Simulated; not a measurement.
# InGa5As5P (zincblende [001] superlattice): converging the G0W0 gap, part 2 of 2

Aim: see how the G0W0 gap of InGa5As5P (zincblende [001] superlattice) on PBEsol moves with empty bands and screening cutoff, and what each rung costs.

G0W0 on PBEsol, plane waves, PAW; PAW set soft_1. Known limits of the many-body steps: not at the basis limit; screening runs away on this mesh; no spin-orbit coupling; coarse k mesh.

So far. Step 2 (292 empty bands, screening to 60 eV): The gap on the mesh goes from 0.33 eV to 1.08 eV, a correction of +0.76 eV. The program marks an edge row as in doubt. Between the two edge states, bare exchange in place of the xc potential would open the gap by 5.35 eV, and correlation takes back 4.60 eV.

## (3) 1155 empty bands, screening to 150 eV

Another rung: the empty bands reach about as high as the screening cutoff, so the two stay in balance.

Input file input.yaml:

```yaml
crystal:
  lattice:
    - [4.0297510915, 0.0, 0.0]
    - [0.0, 4.0230831466, 0.0]
    - [0.0, 0.0, 17.0896678541]
  atoms:
    - { symbol: In, position: [0.0, 0.0, 0.051311497] }
    - { symbol: P, position: [0.5, 0.0, 0.1408201969] }
    - { symbol: Ga, position: [0.5, 0.5, 0.2165492488] }
    - { symbol: As, position: [0.0, 0.5, 0.2986497971] }
    - { symbol: Ga, position: [0.0, 0.0, 0.3808264573] }
    - { symbol: As, position: [0.5, 0.0, 0.4629574688] }
    - { symbol: Ga, position: [0.5, 0.5, 0.5452768029] }
    - { symbol: As, position: [0.0, 0.5, 0.6273725276] }
    - { symbol: Ga, position: [0.0, 0.0, 0.7097326253] }
    - { symbol: As, position: [0.5, 0.0, 0.7918639746] }
    - { symbol: Ga, position: [0.5, 0.5, 0.8743633287] }
    - { symbol: As, position: [0.0, 0.5, 0.9555952554] }
kpoints:
  mp_grid: { grid: [4, 4, 2] }
hamiltonian:
  xc: pbesol
  pseudopotentials: { kind: paw, paw: { folder: soft_1 }, xc_functional: pbe }
scf:
  occupations: { method: fixed }
gw:
  n_empty_bands: 1155
  ecut_chi: 150.0
  qp_bands: [v4, c4]
  qp_kpoints: band_edges
  screening: { model: contour_deformation }
```

Launch:

```bash
dft run input.yaml --threads 3 --pin off --max-ram 92160MiB --backend cuda --events-out ev --progress --plain --runs-dir out --devices 1 --max-vram 13GiB
```

Numbers of over 12 decimals in the logs are rounded to 6 here.

The log of the run:

```text
GPUs: using 1 of 1 available (devices: 1).
[...]
GPU FFT provider: cuFFT
GPU libraries: cuBLAS 13.8.2, cuFFT 12.4.0, cuSOLVER 12.3.4
Crystal: 12 atoms, lattice volume = 277.058 Å³
Basis set: ecut = 420 eV, 5449 PW (Γ)
Bands: 95, of which v1, the nominal top of the filled ones, is band 79 counted from 1 (78 counted from 0)
Symmetry: 4 space group operations
[...]
k-points: 18 of 32
[...]
GPU buffer pool allocated for 87480 grid points (all kernels)
[...]
SCF iter   1: F=—  HF=-49050.951426 eV  |F-HF|=—  |Δ(HF+E_count)|=         —  Δρ=4.15e-2  dr2=5.53e0  ethr=3.10e-3  ⟨swp⟩=5.0  Hψ=5672  notcnv=0  defer=226
[...]
SCF iter  11: F=-49049.909447 eV  HF=-49049.909447 eV  |F-HF|=2.13e-8  |Δ(HF+E_count)|=   1.13e-7  Δρ=2.31e-6  dr2=1.91e-8  ethr=6.33e-11  ⟨swp⟩=11.4  Hψ=8445  notcnv=0
SCF 1 converged in 11 iterations: F = -49049.909447 eV  dr2 = 1.91e-8
[...]
NSCF: frozen V_eff on 18 k-points
[...]
G₀W₀ screening: q 1/18
[... further progress lines ...]
SCF converged after 11 iterations
Free energy (F): -49049.909447 eV
[...]
Internal energy: -49049.909447 eV  (E = F + TS)
E sigma→0 (E₀):  -49049.909447 eV
Fermi energy:    7.690282 eV
[...]
--- Band table (eV; the first three rows and the last of 18) ---
  k-point 0: bands = [... 75 lower, 6.8436, 7.5693, 7.6152, 7.6903, 8.0185, 8.9314, 9.0851, 9.1887, ... 12 higher]
  k-point 1: bands = [... 75 lower, 7.2231, 7.2419, 7.3459, 7.4904, 8.8591, 8.9480, 9.1579, 9.2519, ... 12 higher]
  k-point 2: bands = [... 75 lower, 6.7658, 6.7712, 6.8758, 7.3369, 9.0193, 9.1975, 9.4994, 9.7457, ... 12 higher]
  k-point 17: bands = [... 75 lower, 4.8072, 4.8121, 4.8331, 4.8543, 9.3438, 9.5341, 9.5658, 9.6477, ... 12 higher]
[...]
0    76      6.8436   -16.0798     1.3472   -14.2586  0.7397     6.3505     6.3697  root
     0    77      7.5693   -16.1857     0.5665   -15.2019  0.7506     7.1398     7.1519  root
     0    78      7.6152   -16.8708     1.0702   -15.3382  0.7469     7.1358     7.1528  root
     0    79      7.6903   -16.7960     1.0522   -15.2842  0.7477     7.2140     7.2307  root
     0    80      8.0185   -11.8733    -3.5811   -15.7130  0.7622     8.2810     8.2772  root
     0    81      8.9314    -7.0372    -3.8724   -10.9293  0.7637     8.9511     8.9511  root
     0    82      9.0851    -7.5033    -3.8916   -11.4435  0.7618     9.1338     9.1337  root
     0    83      9.1887    -7.4522    -3.9074   -11.4051  0.7617     9.2343     9.2342  root
[...]
17    80      9.3438    -7.1983    -3.8239   -11.0302  0.7640     9.3518     9.3518  root
    17    81      9.5341    -7.0679    -3.8557   -10.9201  0.7644     9.5307     9.5307  root
    17    82      9.5658    -7.1247    -3.8625   -10.9862  0.7645     9.5648     9.5648  root
    17    83      9.6477    -6.9729    -3.8846   -10.8449  0.7634     9.6352     9.6352  root
```

Run time: 3.6 min. Hardware: 1 × NVIDIA H100 80GB HBM3 (shared by 6 runs) with 3 threads of AMD EPYC 7R13 (Zen 3), shared host; peak memory 7.2 GiB; 6.7 min of CPU time.

This step gave:

```
bands summed                                 : 1234
RPA ε∞ on this mesh (eigenvalues)            : 63.09, 88.23, 136.8
plane waves in the screening matrix          : 1131
q-points in the mesh                         : 32
G0W0 gap on the mesh                         : 1.046 eV
k of the valence top                         : 0, 0, 0
k of the conduction bottom                   : 0, 0, 0
starting gap on the mesh                     : 0.3282 eV
Z at the valence top                         : 0.7477
Z at the conduction bottom                   : 0.7622
least direct G0W0 gap on the computed points : 1.046 eV
```

Against the run with 4×4×2 mesh, 292 empty bands, screening to 60 eV, PAW set soft_1 files, the gap moves by −0.04 eV.

## (4) Convergence and cost

Times are wall times on 1 × NVIDIA H100 80GB HBM3 (shared by 6 runs) with 3 threads of AMD EPYC 7R13 (Zen 3), shared host, good to a factor of about two.

```csv
mesh,files,frequency,bands summed,cutoff (eV),start (eV),G0W0 (eV),time,host memory (GiB)
4×4×2,PAW set soft_1,contour deformation,371,60,0.328,1.084,62 s,2.1
4×4×2,PAW set soft_1,contour deformation,1234,150,0.328,1.046,3.6 min,7.2
```

How the two edges are built up, in eV (the quasiparticle level is the starting level plus Σx plus Σc less Vxc):

```csv
run,edge,start,Σx,Σc,Vxc,Z,QP
371 bands,valence top,7.69,-16.80,1.44,-15.28,0.75,7.62
371 bands,conduction bottom,8.02,-11.87,-3.15,-15.71,0.76,8.71
1234 bands,valence top,7.69,-16.80,1.05,-15.28,0.75,7.23
1234 bands,conduction bottom,8.02,-11.87,-3.58,-15.71,0.76,8.28
```

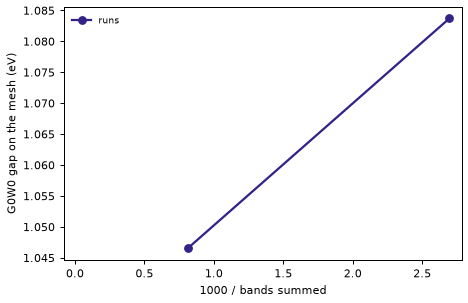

The gap against one over the number of bands.

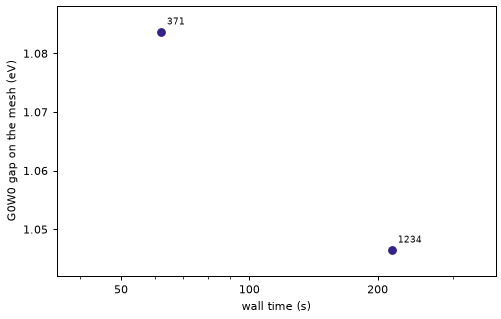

Result against wall time.

## (5) What came out

| Quantity | Value |
| --- | --- |
| 371 bands, 60 eV | 1.084 eV |
| 1234 bands, 150 eV | 1.046 eV |
| mesh and start | 4×4×2, PBEsol |

From 371 to 1234 bands the gap moves by −0.04 eV while the time grows 3.5-fold. Σc changes by −0.39 eV at the valence top and −0.43 eV at the conduction bottom, so the levels themselves move more than the gap between them. The 4×4×2 mesh is coarse for this cell (its supercell is 16 Å along the shortest edge). The RPA ε∞ on it, from the PBEsol start, is 63.09, 88.23 and 136.75; such meshes misread the long-range screening, most where the gap is narrow. On this mesh the RPA ε∞ passes 90, more than nearly any semiconductor shows; a coarse mesh does this where one point with a narrow direct gap carries much weight. The screening is then too strong, and the G0W0 gap should not be taken as the material's. The many-body steps are scalar-relativistic: spin-orbit coupling is not in them.

[Paths, hosts, dates, memory and timing lines, banners, echoed tables and standing remarks are left out of the program output.]

[Logs are printed without paths, hosts, clocks, repeated set-up lines and the standing remarks that a program may print on its own settings, such as how far it seeks lower states.]

[Runs of the session that timed out or met a known fault of the program may be left out.]

[Cells called generated may have been cut or substituted from an entry of the Crystallography Open Database or the Materials Project.]

[Hosts, paths, dates, database ids (printed as entryN), source tags and the programs' standing remarks are cut or masked in the printed files.]
